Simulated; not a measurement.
Input

```
crystal:
  periodic: [false, false, false]
  atoms:
    - {symbol: B, position_ang: [-0.671422, 0.243185, -1.440892]}
    - {symbol: Si, position_ang: [1.191027, -0.567284, -1.343152]}
    - {symbol: F, position_ang: [-1.758996, -0.504922, -1.449661]}
    - {symbol: F, position_ang: [-0.860429, 1.546479, -1.531216]}
    - {symbol: H, position_ang: [0.362700, -0.242686, 1.895981]}
    - {symbol: C, position_ang: [-0.570957, 0.317179, 1.951582]}
    - {symbol: H, position_ang: [1.158867, -1.854317, -0.602777]}
    - {symbol: H, position_ang: [1.668509, -0.823445, -2.729467]}
    - {symbol: H, position_ang: [2.130366, 0.372157, -0.679469]}
    - {symbol: H, position_ang: [-0.460075, 1.271722, 1.436834]}
    - {symbol: H, position_ang: [-1.374504, -0.261396, 1.495452]}
    - {symbol: H, position_ang: [-0.815185, 0.503326, 2.996984]}
basis:
  gaussian: {orbitals: def2-TZVPP}
hamiltonian: {xc: pbe0, dispersion: d4}
output: {orbitals: {seedname: orbitals}}
```

Command:

```sh
dft run in.yaml --threads 8 --pin off --events-out ev --progress --plain --max-ram 19148MiB
```

The reactant side of a reaction path; geometry: PBE0-D4/def2-TZVP; a saddle point, not a minimum.

Method: RKS PBE0-D4/def2-TZVPP.

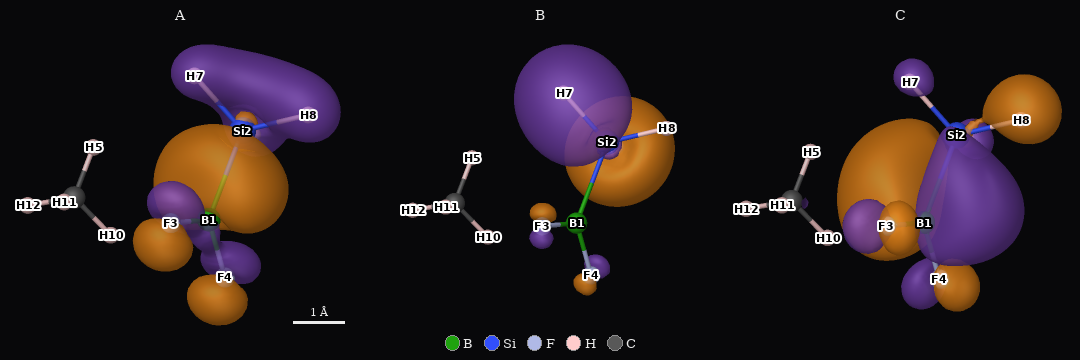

BF2H3Si···CH4. Three frontier orbitals at ±0.1 Å⁻³ᐟ² (orange and purple are the two phases), in no order.

### Order the three orbitals by energy and name them.

B is the HOMO−1 (−10.02 eV). By Hirshfeld shares it lies mainly on Si2 (about 45 %), H7 (about 25 %) and H9 (about 25 %). A is the HOMO (−9.07 eV). It lies mainly on Si2 (about 35 %), B1 (about 30 %), F3 (about 10 %) and F4 (about 10 %). C is the LUMO (−1.05 eV). Its weight (Hirshfeld) is mainly on B1 (about 45 %), Si2 (about 25 %), F3 (about 10 %) and F4 (about 10 %).

### What is the HOMO–LUMO gap?

8.02 eV between the orbital energies.

Run time: the PBE0-D4/def2-TZVPP run behind this (12 atoms in its input) needed 0.95 s (wall time) on 8 threads of Intel Xeon 6975P-C. The host was shared, so the time is rough. The program was a development build.
